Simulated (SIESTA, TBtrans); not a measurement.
# Green-function transport: 7 layers of LiF(001) between ordered CoFe, Fe at both faces (100) leads (relaxed at zero bias, lead layers held), part 2 of 5

A study of how the conductance of 7 layers of LiF(001) between ordered CoFe, Fe at both faces (100) leads (relaxed at zero bias, lead layers held) changes with the level of theory. The current runs along the third cell vector; the first and last atoms are layers of the leads.

SIESTA 5.4.2 and TBtrans 5.4.2; PBE, numerical atomic orbitals (DZP), PseudoDojo norm-conserving files converted to PSML; other levels are named step by step (the session's first sound run).

So far. Step 2 (Relaxing the channel): The path lists 3 of the run's 4 geometries; the energy of the last one is missing from the table. From the first geometry to the last the energy changes by -0.0668 eV.

### Step 3. Bulk run of the lead

This step: PBE, numerical atomic orbitals (DZP), PseudoDojo norm-conserving files converted to PSML; periodic bulk run (SIESTA 5.4.2).

System of this step: principal layer of the lead. The cell holds 6 atoms: 3 Co and 3 Fe. Its edges and angles: a = 2.857 Å, b = 2.857 Å, c = 8.571 Å, α = 90.0°, β = 90.0°, γ = 90.0°. The structure's axis is c.

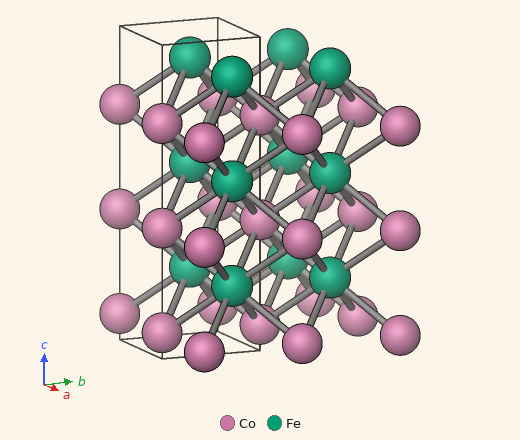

The cell of this step (cobalt pink, iron teal). 2×2×1 cells are drawn. Some periodic images of atoms are drawn too.

First the electrode alone: a periodic run of one principal layer, saved for the self-energies. Its Fermi level is the reference for all that follows.

The input, ELEC.fdf:

```
SystemLabel ELEC
NumberOfAtoms 6
NumberOfSpecies 4
%block ChemicalSpeciesLabel
  1 27 Co
  2 26 Fe
  3 9 F
  4 3 Li
%endblock ChemicalSpeciesLabel
LatticeConstant 1.0 Ang
%block LatticeVectors
  2.857000 0.000000 0.000000
  0.000000 2.857000 0.000000
  0.000000 0.000000 8.571000
%endblock LatticeVectors
AtomicCoordinatesFormat Ang
%block AtomicCoordinatesAndAtomicSpecies
  0.000000 0.000000 0.714250 1
  1.428500 1.428500 2.142750 2
  0.000000 0.000000 3.571250 1
  1.428500 1.428500 4.999750 2
  0.000000 0.000000 6.428250 1
  1.428500 1.428500 7.856750 2
%endblock AtomicCoordinatesAndAtomicSpecies
%block DM.InitSpin
  1 1.80
  2 2.60
  3 1.80
  4 2.60
  5 1.80
  6 2.60
%endblock DM.InitSpin
XC.Functional GGA
XC.Authors PBE
PAO.BasisSize DZP
PAO.EnergyShift 0.01 Ry
PAO.SplitNorm 0.15
Mesh.Cutoff 300 Ry
ElectronicTemperature 300 K
Spin polarized
MaxSCFIterations 200
SCF.MustConverge true
SCF.DM.Tolerance 0.0001
SCF.H.Tolerance 0.001 eV
SCF.Mixer.Method Pulay
SCF.Mixer.Weight 0.05
SCF.Mixer.History 10
WriteMullikenPop 1
PAO.Polarization.NonPerturbative true
%block kgrid.MonkhorstPack
  10 0 0 0.0
  0 10 0 0.0
  0 0 12 0.0
%endblock kgrid.MonkhorstPack
Diag.ParallelOverK true
TS.HS.Save true
TS.DE.Save true
```

The run is started by

```bash
OMP_NUM_THREADS=1 mpirun -n 4 siesta ELEC.fdf > periodic.lead.out
```

Log:

```text
[set-up: chosen lines alone; mixer, timer, moment and ruler lines and repeats of a warning are left out throughout]
                           *  WELCOME TO SIESTA  *
reinit: Reading from file ELEC.fdf
reinit: System Label: ELEC
Semicore shell(s) with  8 electrons included in the valence for Co
Semicore shell(s) with  8 electrons included in the valence for Fe
Semicore shell(s) with  2 electrons included in the valence for Li
%block PAO.Basis                 # Define Basis set
# WARNING: This information might be incomplete!
Co                    5                    # Species label, number of l-shells
 n=3   0   1                         # n, l, Nzeta
   2.290
   1.000
 n=4   0   2                         # n, l, Nzeta
   6.393      4.640
   1.000      1.000
 n=3   1   1                         # n, l, Nzeta
   2.537
   1.000
 n=4   1   1                         # n, l, Nzeta
   6.393
   1.000
 n=3   2   2                         # n, l, Nzeta
   3.921      2.439
   1.000      1.000
Fe                    5                    # Species label, number of l-shells
 n=3   0   1                         # n, l, Nzeta
   2.379
   1.000
 n=4   0   2                         # n, l, Nzeta
   6.575      4.796
   1.000      1.000
 n=3   1   1                         # n, l, Nzeta
   2.635
   1.000
 n=4   1   1                         # n, l, Nzeta
   6.575
   1.000
 n=3   2   2                         # n, l, Nzeta
   4.098      2.575
   1.000      1.000
F                     3                    # Species label, number of l-shells
 n=2   0   2                         # n, l, Nzeta
   3.215      2.050
   1.000      1.000
 n=2   1   2                         # n, l, Nzeta
   3.929      2.489
   1.000      1.000
 n=3   2   1                         # n, l, Nzeta
   3.929
   1.000
Li                    3                    # Species label, number of l-shells
 n=1   0   1                         # n, l, Nzeta
   2.447
   1.000
 n=2   0   2                         # n, l, Nzeta
   8.986      6.783
   1.000      1.000
 n=2   1   1                         # n, l, Nzeta
   8.986
   1.000
%endblock PAO.Basis
siesta: System type = bulk
initatomlists: Number of atoms, orbitals, and projectors:      6   114   108
redata: Spin configuration                          = collinear
redata: Mesh Cutoff                                 =   300.0000 Ry
redata: Max. number of SCF Iter                     =      200
Total number of electrons:    99.000000
siesta: k-grid: Number of k-points = 660
Attempting to read DM from file... Failed...
InitMesh: MESH = 30 x 30 x 90 = 81000
InitMesh: Mesh cutoff (required, used) =   300.000   304.736 Ry
[...]
iscf     Eharris(eV)        E_KS(eV)     FreeEng(eV)     dDmax    Ef(eV) dHmax(eV)
   scf:    1   -22648.617837   -22699.162567   -22699.171494  0.624144 -1.592092 15.077845
   scf:    2   -22710.876692   -22705.548266   -22705.557175  0.075113 -1.923840 10.775844
   scf:    3   -22721.283929   -22714.479311   -22714.488351  0.166903 -2.760389  7.239078
   scf:    4   -22720.404790   -22719.046419   -22719.055887  0.176059 -3.902819  0.433648
   scf:    5   -22719.002016   -22719.048084   -22719.057400  0.015869 -3.839229  0.818170
   scf:    6   -22719.214407   -22719.144905   -22719.153387  0.055373 -3.778981  0.276271
   scf:    7   -22719.153222   -22719.151033   -22719.159501  0.002804 -3.784052  0.080450
   scf:    8   -22719.129988   -22719.144880   -22719.153116  0.007463 -3.772074  0.305983
   scf:    9   -22719.145404   -22719.152385   -22719.160588  0.004854 -3.786022  0.110409
   scf:   10   -22719.153694   -22719.153527   -22719.161760  0.001749 -3.782825  0.006376
   scf:   11   -22719.153727   -22719.153617   -22719.161791  0.001178 -3.779878  0.005280
   scf:   12   -22719.153602   -22719.153612   -22719.161794  0.000246 -3.779827  0.004462
   scf:   13   -22719.153617   -22719.153614   -22719.161793  0.000091 -3.779852  0.004692
   scf:   14   -22719.153615   -22719.153615   -22719.161795  0.000041 -3.780135  0.001105
   scf:   15   -22719.153617   -22719.153616   -22719.161795  0.000021 -3.780087  0.000258
SCF Convergence by DM+H criterion
max |DM_out - DM_in|         :     0.0000207988
max |H_out - H_in|      (eV) :     0.0002581926
SCF cycle converged after 15 iterations
[...]
siesta: E_KS(eV) =           -22719.1536
[...]
Max    0.000000    constrained
[...]
siesta: Final energy (eV):
siesta:  Band Struct. =   -3644.181252
siesta:       Kinetic =   10247.347687
siesta:       Hartree =    5730.876863
siesta:         Edftu =       0.000000
siesta:       Eso     =       0.000000
siesta:    Ext. field =       0.000000
siesta:         Exch. =   -3558.206457
siesta:         Corr. =    -183.475103
siesta:     Bulk bias =       0.000000
siesta:   Exch.-corr. =   -3741.681560
siesta:  Ion-electron =  -22177.982012
siesta:       Ion-ion =  -12777.714595
siesta:       Ekinion =       0.000000
siesta: D3 dispersion =       0.000000
siesta:         Total =  -22719.153616
siesta:         Fermi =      -3.780087
[...]
WARNING: BASIS_ENTHALPY and BASIS_HARRIS_ENTHALPY files are deprecated. They will be removed in future releases.
[...]
Mulliken Atomic Populations:
Atom #   charge [q] valence [e]      Sz [e]  Species
     1    -0.008506   17.008506    1.734920  Co
     2     0.008506   15.991494    2.919109  Fe
     3    -0.008506   17.008506    1.734920  Co
     4     0.008506   15.991494    2.919109  Fe
     5    -0.008506   17.008506    1.734920  Co
     6     0.008506   15.991494    2.919109  Fe
-------------------------------------------
 Total     0.000000               13.962087
[...]
Job completed
Job completed
```

Elapsed: 65 s, on 4 MPI ranks of Arm Neoverse V2, shared host; peak memory 0.82 GiB.

Numbers from this step:

```
free energy                                    : -22719.1618 eV
Fermi energy                                   : -3.780 eV
orbitals                                       : 114
largest coupling past the next principal layer : 0 eV
```

Mulliken moment by atom:

| atom | Mulliken moment (μB) |
| --- | --- |
| Co1 | 1.74 |
| Fe2 | 2.92 |
| Co3 | 1.74 |
| Fe4 | 2.92 |
| Co5 | 1.74 |
| Fe6 | 2.92 |

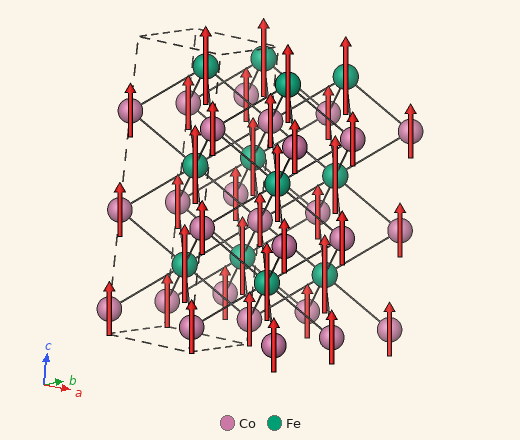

Mulliken moment as arrows, the longest 2.92 μB. Up and down stand for the sign. Arrows give size and sign along the axis of quantisation, drawn up and down the page. 2×2×1 cells are drawn. Some periodic images of atoms are drawn too.

SIESTA lists orbital radii in bohr. The longest on the lead's atoms, 6.58 bohr, is 3.48 Å, so two such orbitals overlap up to 6.96 Å; the nearest atoms of layers two apart are 10.20 Å apart. The projectors of the pseudopotentials let the Hamiltonian reach a little farther than the overlap.

The open system couples each principal layer to its neighbours alone. The stored Hamiltonian has no element past the next layer.

[end of part 2 of 5]

[Logs are printed without paths, hosts, clocks, repeated set-up lines and the standing remarks that a program may print on its own settings, such as how far it seeks lower states.]

[Hosts, paths, dates, database ids (printed as entryN), source tags and the programs' standing remarks are cut or masked in the printed files.]

[The hand estimate by Mott's formula is printed only where it lies within 25 % of the full integral.]
